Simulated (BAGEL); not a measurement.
# SiNH5 (SMILES [SiH3]N), step by step

Wanted: a single-point energy (HF/6-31G*), then a single-point energy (NEVPT2(2,2)/6-31G*), then the energy (CASPT2(2,2)/6-31G*) of SiNH5. 

The calculation is run with BAGEL 1.2.2.

1 further run of the same task is left out (set aside as unsound or not needed).

### Step 1. Starting point

SiNH5 has 7 atoms, charge 0, and is taken as a singlet. SMILES: `[SiH3]N`. The Si1–H5 distance was set to 2.839 Å, away from the relaxed value. At this shape a bond of the SMILES string is far longer than usual.

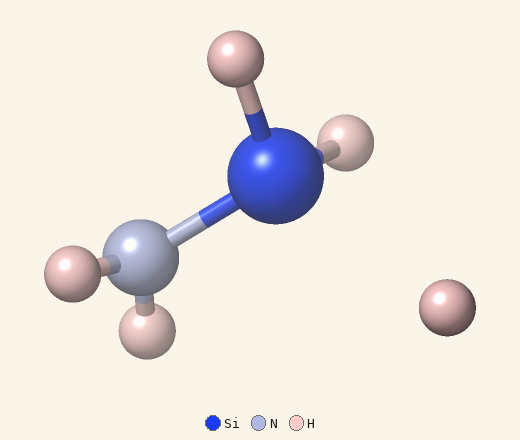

Viewed from a chosen angle; silicon blue, nitrogen light blue, hydrogen pink.

### Step 2. A single-point energy at HF/6-31G(d) (density fitting with svp-jkfit, spherical functions) (run 1)

Input file calc.json:

```json
{ "bagel": [

{
  "title": "molecule",
  "basis": "6-31gs.json",
  "df_basis": "svp-jkfit",
  "angstrom": true,
  "geometry": [
    { "atom": "Si", "xyz": [   -0.453582,   -0.918592,    0.767117 ] },
    { "atom": "N", "xyz": [    0.571188,   -0.277222,    1.990747 ] },
    { "atom": "H", "xyz": [   -0.058892,   -2.332222,    0.536137 ] },
    { "atom": "H", "xyz": [   -1.853742,   -0.842982,    1.258407 ] },
    { "atom": "H", "xyz": [   -0.367930,    0.402730,   -1.743970 ] },
    { "atom": "H", "xyz": [    0.351008,    0.612338,    2.408947 ] },
    { "atom": "H", "xyz": [    1.568528,   -0.399382,    1.919397 ] }
  ]
},
{
  "title": "hf"
},
{
  "title": "print",
  "file": "orbitals.molden",
  "orbitals": true
}

]}
```

The basis set 6-31G* is read from a file made from the Basis Set Exchange's data (not shown).

Command:

```
$ BAGEL_NUM_THREADS=1 BAGEL calc.json > calc.out
```

What it wrote:

```text
* using 1 threads per process

  ===============================================================
  ===============================================================

  *** Geometry ***

  { "atom" : "Si", "xyz" : [     -0.857146,     -1.735887,      1.449641 ] },
  { "atom" : "N", "xyz" : [      1.079389,     -0.523874,      3.761967 ] },
  { "atom" : "H", "xyz" : [     -0.111290,     -4.407261,      1.013152 ] },
  { "atom" : "H", "xyz" : [     -3.503065,     -1.593005,      2.378045 ] },
  { "atom" : "H", "xyz" : [     -0.695287,      0.761049,     -3.295626 ] },
  { "atom" : "H", "xyz" : [      0.663309,      1.157151,      4.552250 ] },
  { "atom" : "H", "xyz" : [      2.964088,     -0.754723,      3.627135 ] },

  Number of auxiliary basis functions:      295

  Since a DF basis is specified, we compute 2- and 3-index integrals:
    o Being stored without compression. Storage requirement is 0.004 GB

  Number of basis functions:       42
  Number of electrons      :       26

    * METHOD: MOLECULE                             0.07

  *** RHF ***

  === Nuclear Repulsion ===
    61.8525708152

      * DIIS with orbital gradients will be used.

  === RHF iteration (6-31gs.json) ===
      0       -345.99073441          0.03048198           0.01
      1       -346.09093925          0.01736108           0.01
      2       -346.13074679          0.00225691           0.01
      3       -346.13168669          0.00040674           0.01
      4       -346.13173107          0.00009173           0.01
      5       -346.13173399          0.00002635           0.01
      6       -346.13173435          0.00000744           0.01
      7       -346.13173438          0.00000142           0.01
      8       -346.13173438          0.00000043           0.01
      9       -346.13173438          0.00000015           0.01
     10       -346.13173438          0.00000005           0.01
     11       -346.13173438          0.00000001           0.01
     12       -346.13173438          0.00000000           0.01
    * SCF iteration converged.

    * Permanent dipole moment:
           (   -0.390018,     0.176752,    -1.332233) a.u.

    * METHOD: HF                                   0.16

    * METHOD: PRINT                                0.01

  ===============================================================
```

Wall time 0.36 s (1 thread of Arm Neoverse V1, shared host); peak memory 0.14 GiB.

### Step 3. The energy at NEVPT2(2,2)/6-31G(d) (density fitting with svp-jkfit, spherical functions) (run 2)

Input file calc.json:

```json
{ "bagel" : [

{
  "title" : "molecule",
  "basis" : "6-31gs.json",
  "df_basis" : "svp-jkfit",
  "angstrom" : true,
  "geometry" : [
    { "atom" : "Si", "xyz" : [      -0.453582,      -0.918592,       0.767117 ] },
    { "atom" : "N", "xyz" : [       0.571188,      -0.277222,       1.990747 ] },
    { "atom" : "H", "xyz" : [      -0.058892,      -2.332222,       0.536137 ] },
    { "atom" : "H", "xyz" : [      -1.853742,      -0.842982,       1.258407 ] },
    { "atom" : "H", "xyz" : [      -0.367930,       0.402730,      -1.743970 ] },
    { "atom" : "H", "xyz" : [       0.351008,       0.612338,       2.408947 ] },
    { "atom" : "H", "xyz" : [       1.568528,      -0.399382,       1.919397 ] }
  ]
},

{
  "title" : "hf"
},

{
  "title" : "nevpt2",
  "nstate" : 1,
  "nact" : 2,
  "nclosed" : 12,
  "active" : [13, 14],
  "maxiter" : 200,
  "natocc" : true,
  "ncore" : 6
},

{
  "title" : "print",
  "file" : "orbitals.molden",
  "orbitals" : true
}

]}
```

The basis set 6-31G* is read from a file made from the Basis Set Exchange's data (not shown).

Command:

```
$ BAGEL_NUM_THREADS=1 BAGEL calc.json > calc.out
```

What it wrote:

```text
* using 1 threads per process

  ===============================================================
  ===============================================================

  *** Geometry ***

  { "atom" : "Si", "xyz" : [     -0.857146,     -1.735887,      1.449641 ] },
  { "atom" : "N", "xyz" : [      1.079389,     -0.523874,      3.761967 ] },
  { "atom" : "H", "xyz" : [     -0.111290,     -4.407261,      1.013152 ] },
  { "atom" : "H", "xyz" : [     -3.503065,     -1.593005,      2.378045 ] },
  { "atom" : "H", "xyz" : [     -0.695287,      0.761049,     -3.295626 ] },
  { "atom" : "H", "xyz" : [      0.663309,      1.157151,      4.552250 ] },
  { "atom" : "H", "xyz" : [      2.964088,     -0.754723,      3.627135 ] },

  Number of auxiliary basis functions:      295

[... 21 lines left out ...]
    * SCF iteration converged.
[... 1 line left out ...]
    * Permanent dipole moment:
[... 28 lines left out ...]
    * Second-order optimization converged. *

     guess   0:   closed 1.                   open ..

  === FCI iteration ===

      0  0      -346.12417905     7.50e-02      0.00
      1  0      -346.18129257     1.91e-02      0.00
      2  0 *    -346.18594428     4.32e-16      0.00

     * ci vector, state   0, <S^2> = 0.0000
       2.     0.9230551868
       .2    -0.3846675476

  === DF-NEVPT2 calculation ===

    * 3-index integral transformation done
    * assembly done

      NEVPT2 correlation energy:   -0.2317605876      0.02

          (+0)     -0.2038598606
          (+0)'    -0.0035989592
          (+1)     -0.0107098081
          (+1)'    -0.0000000000
          (+2)     -0.0003282225
          (-1)     -0.0128584437
          (-1)'     0.0000000000
          (-2)     -0.0004052935

      NEVPT2 total energy:       -346.4177048690

    * METHOD: NEVPT2                               0.53

    * METHOD: PRINT                                0.01

  ===============================================================
```

It took 0.89 s on 1 thread of Arm Neoverse V1, shared host; peak memory 0.14 GiB.

### Step 4. A single-point energy at CASPT2(2,2)/6-31G(d) (density fitting with svp-jkfit, spherical functions) (run 3)

Input file input.json:

```json
{ "bagel": [

{
  "title": "molecule",
  "basis": "6-31gs.json",
  "df_basis": "svp-jkfit",
  "angstrom": true,
  "geometry": [
    { "atom": "Si", "xyz": [      -0.453582,      -0.918592,       0.767117 ] },
    { "atom": "N", "xyz": [       0.571188,      -0.277222,       1.990747 ] },
    { "atom": "H", "xyz": [      -0.058892,      -2.332222,       0.536137 ] },
    { "atom": "H", "xyz": [      -1.853742,      -0.842982,       1.258407 ] },
    { "atom": "H", "xyz": [      -0.367930,       0.402730,      -1.743970 ] },
    { "atom": "H", "xyz": [       0.351008,       0.612338,       2.408947 ] },
    { "atom": "H", "xyz": [       1.568528,      -0.399382,       1.919397 ] }
  ]
},

{ "title": "hf" },

{ "title": "casscf", "nstate": 1, "nact": 2, "nclosed": 12, "active": [13, 14], "maxiter": 200, "natocc": true },

{ "title": "print", "file": "orbitals.molden", "orbitals": true },

{ "title": "smith", "method": "caspt2", "ms": true, "xms": true, "sssr": true, "shift": 0.2, "shift_imag": true, "ncore": 6 }

]}
```

The basis set 6-31G* is read from a file made from the Basis Set Exchange's data (not shown).

Command:

```
$ BAGEL_NUM_THREADS=1 BAGEL input.json > input.out
```

What it wrote:

```text
* using 1 threads per process

  ===============================================================
  ===============================================================

  *** Geometry ***

  { "atom" : "Si", "xyz" : [     -0.857146,     -1.735887,      1.449641 ] },
  { "atom" : "N", "xyz" : [      1.079389,     -0.523874,      3.761967 ] },
  { "atom" : "H", "xyz" : [     -0.111290,     -4.407261,      1.013152 ] },
  { "atom" : "H", "xyz" : [     -3.503065,     -1.593005,      2.378045 ] },
  { "atom" : "H", "xyz" : [     -0.695287,      0.761049,     -3.295626 ] },
  { "atom" : "H", "xyz" : [      0.663309,      1.157151,      4.552250 ] },
  { "atom" : "H", "xyz" : [      2.964088,     -0.754723,      3.627135 ] },

  Number of auxiliary basis functions:      295

[... 21 lines left out ...]
    * SCF iteration converged.
[... 1 line left out ...]
    * Permanent dipole moment:
[... 27 lines left out ...]
    * Second-order optimization converged. *
[... 9 lines left out ...]
     * ci vector, state   0, <S^2> = 0.0000
[... 16 lines left out ...]
    * Zeroth order energy : state  0       -0.4587999502
[... 4 lines left out ...]
       #      aibj      arbs      arbi      airj      risj      airs      arst      rist         Etot      error   time
[... 2 lines left out ...]
       0  -0.20324  -0.00053  -0.01344  -0.01171  -0.00054  -0.00348  -0.00000  -0.00000   -0.2329313  0.0008985   0.01
       1  -0.20326  -0.00053  -0.01345  -0.01176  -0.00056  -0.00352   0.00000  -0.00000   -0.2330831  0.0001215   0.01
       2  -0.20326  -0.00053  -0.01345  -0.01176  -0.00056  -0.00352  -0.00000  -0.00000   -0.2330857  0.0000180   0.01
       3  -0.20326  -0.00053  -0.01345  -0.01176  -0.00056  -0.00352  -0.00000  -0.00000   -0.2330857  0.0000029   0.01
       4  -0.20326  -0.00053  -0.01345  -0.01176  -0.00056  -0.00352   0.00000  -0.00000   -0.2330857  0.0000003   0.01

      ------------------------------------------------------------------------------------------------------------------

    * CASPT2 energy : state  0     -346.4204348306
        w/o shift correction       -346.4190300168
        reference weight              0.9232883548

    * METHOD: SMITH                                0.08

  ===============================================================
```

Wall time 0.93 s (1 thread of Arm Neoverse V1, shared host); peak memory 0.14 GiB.

### Step 5. Results

| quantity | value |
| --- | --- |
| run 1, HF/6-31G*: total energy | -346.13173 Eh |
| run 1, HF/6-31G*: dipole moment | 3.56 D |
| run 1, HF/6-31G*: HOMO energy | -8.01 eV |
| run 1, HF/6-31G*: LUMO energy | 1.07 eV |
| run 1, HF/6-31G*: HOMO–LUMO gap | 9.08 eV |
| run 2, NEVPT2(2,2)/6-31G*: total energy | -346.41770 Eh |
| run 3, CASPT2(2,2)/6-31G*: total energy | -346.42043 Eh |

**Reading.** One bond (run 1, HF/6-31G*) is far stretched, which a spin-restricted single reference describes badly; a broken-symmetry solution may lie lower.
